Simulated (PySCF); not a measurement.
**Excited-state calculation of C3H6B2F2O**

The run: excited-state calculation of C3H6B2F2O, SMILES C=C(BOC)B(F)F. Method and program: TDDFT B3LYP/def2-SVPD, vertical, gas phase, core orbitals frozen in the response (PySCF 2.14.0).

The geometry comes from this level: GFN2-xTB. It belongs to a series of runs on one base structure; here: constitutional isomer.

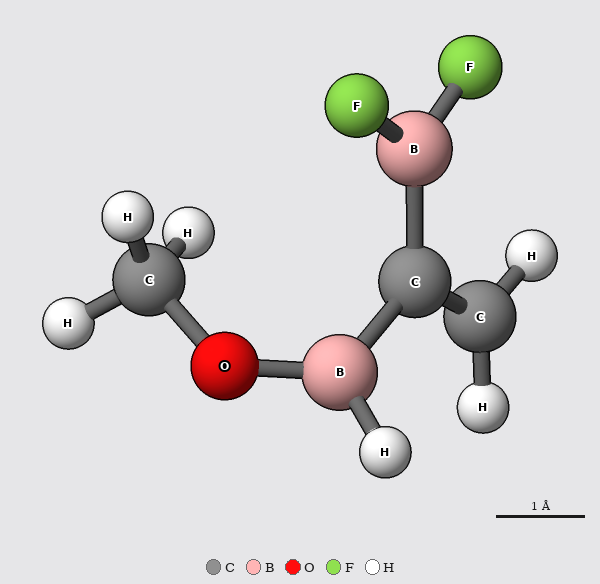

Figure 1. The structure (ball-and-stick view, seen at a tilt). Bond lengths as drawn: B–C 1.56 to 1.59 Å, B–F 1.32 Å, B–H 1.17 Å, B–O 1.32 Å, C–C 1.34 Å, C–H 1.08 to 1.09 Å and C–O 1.41 Å.

**Input file**
```
{"job": {"kind": "uv", "xc": "B3LYP", "basis": "def2-SVPD", "nstates": 8, "ntriplets": 3}, "charge": 0, "multiplicity": 1}
C      0.326953    -1.854715    -1.021429
C      0.390278    -0.887114    -0.096370
B     -0.847725    -0.556950     0.847101
O     -1.435482     0.623178     0.932670
C     -1.087599     1.783611     0.216401
B      1.714034    -0.081193     0.050566
F      1.901158     0.859429     0.963584
F      2.764763    -0.255327    -0.735288
H      1.162470    -2.089192    -1.664513
H     -0.567392    -2.439587    -1.170859
H     -1.306431    -1.387318     1.537786
H     -0.522946     2.448931     0.873349
H     -2.010525     2.280274    -0.090081
H     -0.482234     1.555500    -0.665083
```

The first line tells a small driver script what to run in PySCF; the rest is the geometry in Å.

Machine: 1 CPU thread, shared host.

Run as:
```bash
OMP_NUM_THREADS=1 python <driver script> task.json out
```

**The program's output**
```
coarse grid: 12408 points
cycle   1  E = -442.1853854368  dE =  8.609e-01  |g| = 8.307e-01  |ddm| = 6.388e+00
cycle   2  E = -441.9877906831  dE =  1.976e-01  |g| = 1.352e+00  |ddm| = 2.268e+00
cycle   3  E = -442.3088547347  dE = -3.211e-01  |g| = 1.559e-01  |ddm| = 1.322e+00
cycle   4  E = -442.3138476807  dE = -4.993e-03  |g| = 4.797e-02  |ddm| = 2.180e-01
cycle   5  E = -442.3142624211  dE = -4.147e-04  |g| = 1.388e-02  |ddm| = 6.517e-02
cycle   6  E = -442.3142955538  dE = -3.313e-05  |g| = 4.289e-03  |ddm| = 2.134e-02
cycle   7  E = -442.3142998059  dE = -4.252e-06  |g| = 6.409e-04  |ddm| = 6.937e-03
final grid: 122688 points
cycle   8  E = -442.3871836739  dE = -7.401e-05  |g| = 6.072e-03  |ddm| = 1.436e-01
cycle   9  E = -442.3871768431  dE =  6.831e-06  |g| = 8.121e-03  |ddm| = 1.958e-02
cycle  10  E = -442.3871929257  dE = -1.608e-05  |g| = 1.336e-03  |ddm| = 1.128e-02
cycle  11  E = -442.3871933320  dE = -4.063e-07  |g| = 2.354e-04  |ddm| = 2.088e-03
cycle  12  E = -442.3871933433  dE = -1.128e-08  |g| = 9.594e-05  |ddm| = 4.630e-04
cycle  13  E = -442.3871933449  dE = -1.674e-09  |g| = 3.854e-05  |ddm| = 1.585e-04
cycle  14  E = -442.3871933453  dE = -3.420e-10  |g| = 6.894e-06  |ddm| = 6.875e-05
```

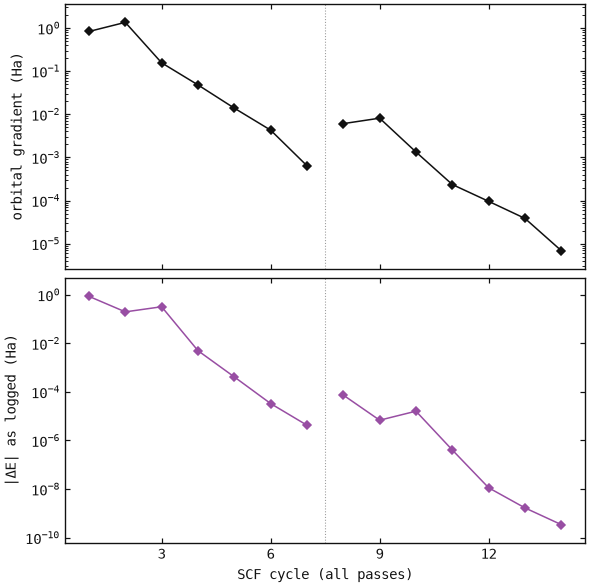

Figure 2. Convergence of the self-consistent field: orbital gradient and size of the energy change against the SCF cycle. The dotted line marks the change from a coarse to the final integration grid. The first 7 cycles use a coarse grid, the final grid takes over at cycle 8, and the field converges after 14 cycles in all.

```
converged SCF energy = -442.3871933453

Static polarisability (au): isotropic 67.552, principal 55.515 65.844 81.298

Singlet excitations
state   eV       nm        f      main configurations
  1   4.9351    251.2   0.00461   H->L 0.74, H-1->L 0.24
  2   6.1622    201.2   0.20875   H-1->L 0.62, H->L 0.20, H-2->L 0.09
  3   6.3415    195.5   0.00874   H->L+1 0.92
  4   6.4509    192.2   0.02110   H-2->L 0.86
  5   6.8705    180.5   0.00433   H-3->L 0.84
  6   7.0507    175.8   0.05894   H-1->L+1 0.82, H-3->L 0.09
  7   7.3026    169.8   0.00189   H->L+2 0.97
  8   7.5266    164.7   0.02281   H-4->L 0.90

Triplet excitations (Tamm-Dancoff, eV): 3.7866 4.6555 5.9196
```

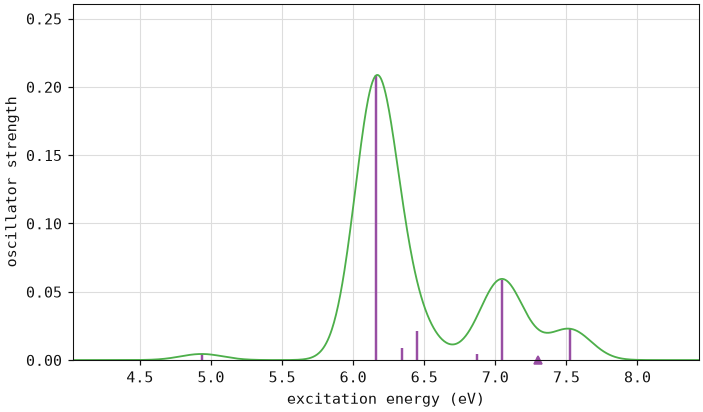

Figure 3. Computed excitations as sticks (degenerate states added up, dark ones marked on the axis), with a Gaussian envelope of 0.35 eV full width at half maximum, scaled to the tallest. Of the 8 states the lowest lies at 4.94 eV (f = 0.005); the strongest line is at 6.16 eV, or 201 nm (f = 0.209).

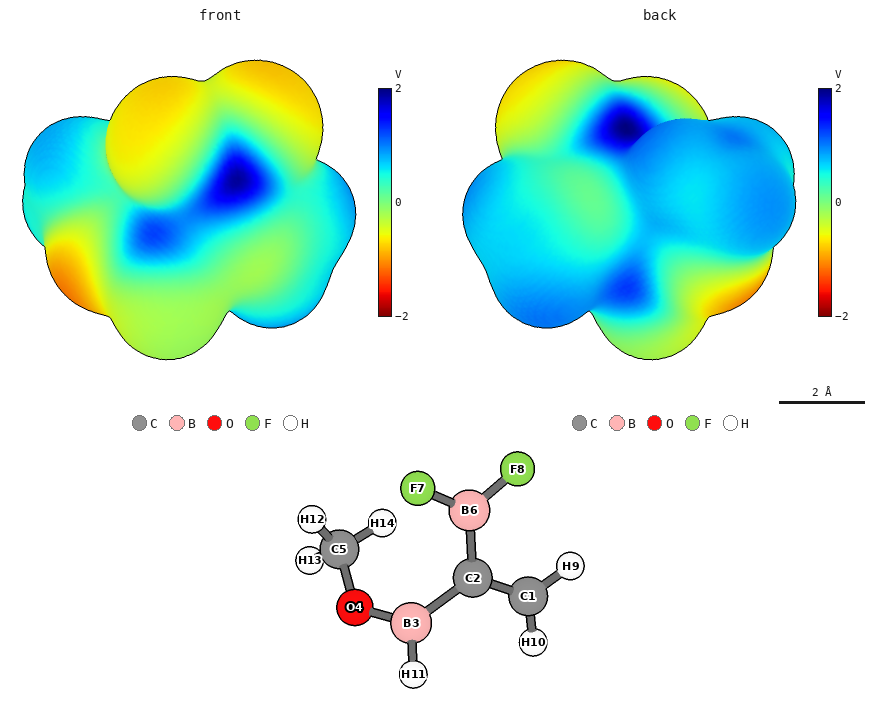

Figure 4. The molecular electrostatic potential painted on the density surface at 0.002 e/bohr³, seen at a tilt and from behind; the colour scale runs from red (negative) to blue (positive). The bare structure is drawn below in the same view. A positive charge is drawn to the negative regions and a negative charge to the positive ones. Its dipole moment is 1.76 D.

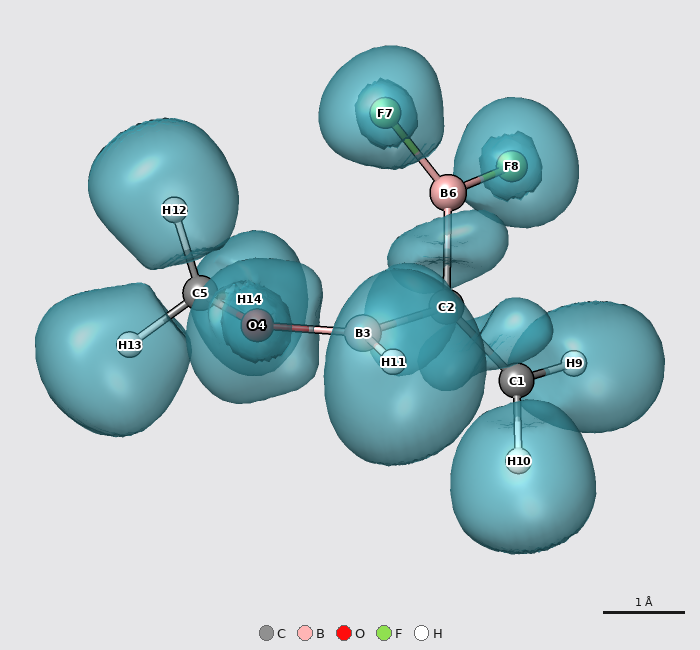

Figure 5. Isosurface of the electron localisation function at 0.75 (cyan), seen at an oblique angle. Only the valence region is drawn (cores and ρ < 0.01 e/Å³ removed). Along the contacts the grid gives the following. B–O (1.32 Å): the ELF peaks at about 0.90 between the atoms, which marks a shared but strongly polarised pair. B–F (1.32 Å): the ELF peaks at about 0.85 between the atoms (a shared but strongly polarised pair).

**Summary**

```csv
quantity,value
outcome,converged
total energy,−442.387193 hartree
HOMO,−8.02 eV
LUMO,−2.00 eV
dipole moment,1.76 D
mean polarisability,67.55 a.u.
lowest singlet excitation,4.94 eV
wall time,40 s
peak memory,0.84 GiB
```

Hardware: one thread of Arm Neoverse V1. The machine was shared with other jobs.
